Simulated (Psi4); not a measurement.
**C2HCl3 (trichloroethylene): levels of theory compared**

Wanted: a comparison of 5 runs (B3LYP/6-31G*, M06-L/6-31G*, PBE0/6-31G*, SVWN5/6-31G*, TPSS/6-31G*) of C2HCl3 (trichloroethylene). 

The calculation is run with Psi4 1.11.

## Step 1: Starting point

C2HCl3 has 6 atoms, charge 0, and is taken as a singlet. As SMILES, `ClC=C(Cl)Cl`. The C2–H6 distance was set to 2.378 Å, away from the relaxed value. At this shape a bond of the SMILES string is far longer than usual.

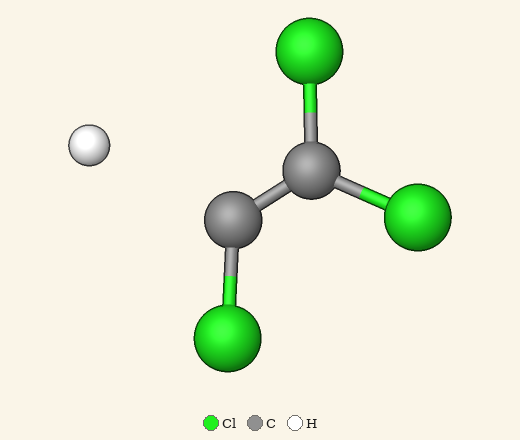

Viewed from a chosen angle; chlorine green, carbon grey, hydrogen white.

## Step 2: The energy at B3LYP/6-31G(d) (spherical functions) (run 1)

Contents of calc.dat:

```
memory 2200 mb

molecule geom {
  0 1
  Cl    -0.826830    -2.515857     0.240649
  C     -0.473670    -0.913627    -0.209731
  C     -0.909330    -0.346457    -1.329931
  Cl    -1.883960    -1.134027    -2.481551
  Cl    -0.494530     1.277073    -1.688341
  H      0.884420     0.306170     1.313800
  symmetry c1
  no_reorient
  no_com
}

set basis 6-31G*
set puream true
set e_convergence 1e-09
set d_convergence 1e-08
set scf_type pk
set dft_radial_points 99
set dft_spherical_points 590

e, wfn = energy('b3lyp', return_wfn=True)
oeprop(wfn, 'DIPOLE', 'WIBERG_LOWDIN_INDICES', 'QUADRUPOLE', title='B3LYP')
print_variables()
```

The run is started by

```sh
$ psi4 calc.dat calc.out -n 1
```

calc.out:

```text
[...]
  Running in c1 symmetry.
[...]
  Nuclear repulsion =  315.320178789931958
[...]
  Multiplicity = 1
[...]
  Nalpha       = 32
  Nbeta        = 32
[...]
    Number of basis functions: 84
[...]
   @RKS iter   1: -1456.91319438522441    2.65621e-01   6.55799e-03 ADIIS/DIIS
[...]
   @RKS iter  13: -1457.16811755634080   -5.68434e-12   5.12255e-09 DIIS
[...]
    Orbital Energies [Eh]
    ---------------------
    Doubly Occupied:
       1A   -101.575491     2A   -101.565227     3A   -101.555436
       4A    -10.317549     5A    -10.304764     6A     -9.507288
       7A     -9.498001     8A     -9.488177     9A     -7.270544
      10A     -7.261700    11A     -7.260794    12A     -7.260216
      13A     -7.251928    14A     -7.251043    15A     -7.250697
      16A     -7.241189    17A     -7.240873    18A     -0.953938
      19A     -0.899730    20A     -0.858433    21A     -0.738316
      22A     -0.561545    23A     -0.505842    24A     -0.483017
      25A     -0.439512    26A     -0.386459    27A     -0.377479
      28A     -0.357989    29A     -0.345298    30A     -0.325889
      31A     -0.286316    32A     -0.261464
[...]
  @RKS Final Energy: -1457.16811755634080
   => Energetics <=
    Nuclear Repulsion Energy =            315.3201787899319584
    One-Electron Energy =               -2636.2720282270761345
    Two-Electron Energy =                 940.9985984431447150
    DFT Exchange-Correlation Energy =     -77.2148665623414985
    Empirical Dispersion Energy =           0.0000000000000000
    VV10 Nonlocal Energy =                  0.0000000000000000
    Total Energy =                      -1457.1681175563410306
[...]
 Multipole Moments:
 ------------------------------------------------------------------------------------
     Multipole            Electronic (a.u.)      Nuclear  (a.u.)        Total (a.u.)
 ------------------------------------------------------------------------------------
 L = 1.  Multiply by 2.5417464519 to convert [e a0] to [Debye]
 Dipole X            :        116.9939880         -116.9816439            0.0123442
 Dipole Y            :         89.7915391          -89.9360744           -0.1445353
 Dipole Z            :        141.3191569         -141.2027984            0.1163585
 Magnitude           :                                                    0.1859627
 L = 2.  Multiply by 1.3450342976 to convert [e a0^2] to [Debye ang]
 Quadrupole XX       :       -333.5665986          297.1389715          -36.4276271
 Quadrupole XY       :       -233.5737957          234.6340806            1.0602850
[...]
```

Run time: 7.2 s. Hardware: 1 thread of AMD EPYC 9R45 (Zen 5), shared host; peak memory 0.92 GiB.

## Step 3: A single-point energy at M06-L/6-31G(d) (spherical functions) (run 2)

Contents of c2hcl3.xyz:

```xyz
6
C2HCl3
Cl    -0.826830    -2.515857     0.240649
C     -0.473670    -0.913627    -0.209731
C     -0.909330    -0.346457    -1.329931
Cl    -1.883960    -1.134027    -2.481551
Cl    -0.494530     1.277073    -1.688341
H      0.884420     0.306170     1.313800
```

Contents of calc.py:

```python
import psi4

psi4.set_memory(2200000000)
psi4.set_num_threads(1)
psi4.set_output_file('output.dat', False)

with open('c2hcl3.xyz') as f:
    atoms = ''.join(f.readlines()[2:])
m = psi4.geometry('0 1\n' + atoms + 'symmetry c1\nno_reorient\nno_com')

options = {'puream': True, 'e_convergence': 1e-09, 'd_convergence': 1e-08, 'scf_type': 'pk', 'dft_radial_points': 99, 'dft_spherical_points': 590}
psi4.set_options(options)

e, wfn = psi4.energy("m06-l/6-31G*", return_wfn=True)
psi4.oeprop(wfn, "MAYER_INDICES", "LOWDIN_CHARGES", "MULLIKEN_CHARGES")
print('E =', round(e, 9))
```

The run is started by

```sh
$ python calc.py
```

output.dat (excerpt; [...] marks lines left out):

```text
[...]
  Running in c1 symmetry.
[...]
  Nuclear repulsion =  315.320178789931958
[...]
  Multiplicity = 1
[...]
  Nalpha       = 32
  Nbeta        = 32
[...]
    Number of basis functions: 84
[...]
   @RKS iter   1: -1456.80115630867476    3.33673e-01   7.34748e-03 DIIS/ADIIS
[...]
   @RKS iter  16: -1457.11046679213746   -2.95586e-12   3.32656e-09 DIIS
[...]
  @RKS Final Energy: -1457.11046679213746
   => Energetics <=
    Nuclear Repulsion Energy =            315.3201787899319584
    One-Electron Energy =               -2636.4219016150441348
    Two-Electron Energy =                 959.7992786247024242
    DFT Exchange-Correlation Energy =     -95.8080225917275499
    Empirical Dispersion Energy =           0.0000000000000000
    VV10 Nonlocal Energy =                  0.0000000000000000
    Total Energy =                      -1457.1104667921374585
[...]
 Multipole Moments:
 ------------------------------------------------------------------------------------
     Multipole            Electronic (a.u.)      Nuclear  (a.u.)        Total (a.u.)
 ------------------------------------------------------------------------------------
 L = 1.  Multiply by 2.5417464519 to convert [e a0] to [Debye]
 Dipole X            :        116.9712216         -116.9816439           -0.0104223
 Dipole Y            :         89.7644542          -89.9360744           -0.1716202
 Dipole Z            :        141.2979925         -141.2027984            0.0951941
 Magnitude           :                                                    0.1965300
[...]
  Mulliken Charges: (a.u.)
   Center  Symbol    Alpha    Beta     Spin     Total
       1    CL     8.44589  8.44589  0.00000  0.10822
       2     C     3.03454  3.03454  0.00000 -0.06907
       3     C     3.11465  3.11465  0.00000 -0.22930
       4    CL     8.45136  8.45136  0.00000  0.09728
       5    CL     8.46142  8.46142  0.00000  0.07715
       6     H     0.49214  0.49214  0.00000  0.01573
   Total alpha = 32.00000, Total beta = 32.00000, Total charge =  0.00000
  Lowdin Charges: (a.u.)
   Center  Symbol    Alpha    Beta     Spin     Total
[...]
```

On the terminal:

```text
E = -1457.110466792
```

Run time: 17 s. Hardware: 1 thread of AMD EPYC 9R45 (Zen 5), shared host; peak memory 1.1 GiB.

Runs 3 to 4 aren't shown in full; the table further down has their settings and results.

## Step 4: Energy and gradient at TPSS/6-31G(d) (spherical functions) (run 5)

Contents of c2hcl3.inp:

```
memory 2200 mb

molecule {
  0 1
  Cl    -0.826830    -2.515857     0.240649
  C     -0.473670    -0.913627    -0.209731
  C     -0.909330    -0.346457    -1.329931
  Cl    -1.883960    -1.134027    -2.481551
  Cl    -0.494530     1.277073    -1.688341
  H      0.884420     0.306170     1.313800
  symmetry c1
}

set basis 6-31G*
set puream true
set e_convergence 1e-09
set d_convergence 1e-08
set scf_type pk
set dft_radial_points 99
set dft_spherical_points 590

e_tot, wfn = gradient("tpss", return_wfn=True)
```

The run is started by

```sh
$ psi4 -i c2hcl3.inp -o c2hcl3.out -n 1
```

c2hcl3.out (excerpt; [...] marks lines left out):

```text
[...]
  Running in c1 symmetry.
[...]
  Nuclear repulsion =  315.320178789931958
[...]
  Multiplicity = 1
[...]
  Nalpha       = 32
  Nbeta        = 32
[...]
    Number of basis functions: 84
[...]
   @RKS iter   1: -1456.86595699596069    4.02333e-01   7.91125e-03 DIIS/ADIIS
[...]
   @RKS iter  15: -1457.21426946120232   -4.27463e-11   4.87731e-09 DIIS
[...]
  @RKS Final Energy: -1457.21426946120232
   => Energetics <=
    Nuclear Repulsion Energy =            315.3201787899319584
    One-Electron Energy =               -2636.2666497677696498
    Two-Electron Energy =                 959.6171529888501937
    DFT Exchange-Correlation Energy =     -95.8849514722147802
    Empirical Dispersion Energy =           0.0000000000000000
    VV10 Nonlocal Energy =                  0.0000000000000000
    Total Energy =                      -1457.2142694612023206
[...]
 Multipole Moments:
 ------------------------------------------------------------------------------------
     Multipole            Electronic (a.u.)      Nuclear  (a.u.)        Total (a.u.)
 ------------------------------------------------------------------------------------
 L = 1.  Multiply by 2.5417464519 to convert [e a0] to [Debye]
 Dipole X            :         -2.0173449            1.9841070           -0.0332379
 Dipole Y            :         -1.2868952            1.0976635           -0.1892317
 Dipole Z            :         -2.6090293            2.6767274            0.0676981
 Magnitude           :                                                    0.2037068
[...]
  -Total Gradient:
     Atom            X                  Y                   Z
    ------   -----------------  -----------------  -----------------
       1       -0.006028223083    -0.004519837419    -0.007348814771
       2       -0.018581493099     0.001551262800    -0.032861626605
       3       -0.011733399104    -0.016934187625    -0.008953661653
       4        0.011445414044     0.009924301566     0.013076341008
       5       -0.002996193701    -0.014069746120     0.004135887823
       6        0.027897535735     0.024052697623     0.031955160281
[...]
```

Run time: 24 s. Hardware: 1 thread of AMD EPYC 9R45 (Zen 5), shared host; peak memory 1.1 GiB.

## Step 5: All runs side by side

```tsv
run	level	task	energy (Eh)	dipole moment (D)	HOMO energy (eV)	LUMO energy (eV)	wall time
1	B3LYP/6-31G* (spherical functions)	energy	-1457.168118	0.47	-7.11	-4.38	7.2 s
2	M06-L/6-31G* (spherical functions)	energy	-1457.110467	0.50	-6.44	-5.02	17 s
3	PBE0/6-31G* (spherical functions)	gradient	-1456.583158	0.53	-7.37	-4.23	11 s
4	SVWN5/6-31G* (spherical functions)	gradient	-1451.991715	0.56	-6.20	-4.88	9 s
5	TPSS/6-31G* (spherical functions)	gradient	-1457.214269	0.52	-6.26	-4.90	24 s
```

## Step 6: Summary of results

| quantity | value |
| --- | --- |
| run 5: total energy | -1457.21427 Eh |
| run 5: dipole moment | 0.52 D |
| run 5: HOMO energy | -6.26 eV |
| run 5: LUMO energy | -4.90 eV |
| run 5: HOMO–LUMO gap | 1.36 eV |
| run 5: largest force on an atom | 2.508 eV/Å |

In words: The dipole moment (its size) runs from 0.47 D (B3LYP/6-31G*) to 0.56 D (SVWN5/6-31G*). The HOMO–LUMO gap runs from 1.32 eV (SVWN5/6-31G*) to 3.15 eV (PBE0/6-31G*). Totals of different functionals can't be ranked against each other. In runs 1, 2, 3, 4, 5 a closed-shell determinant meets a far-stretched bond, which it describes badly. All runs together took 68 s, the longest 24 s.
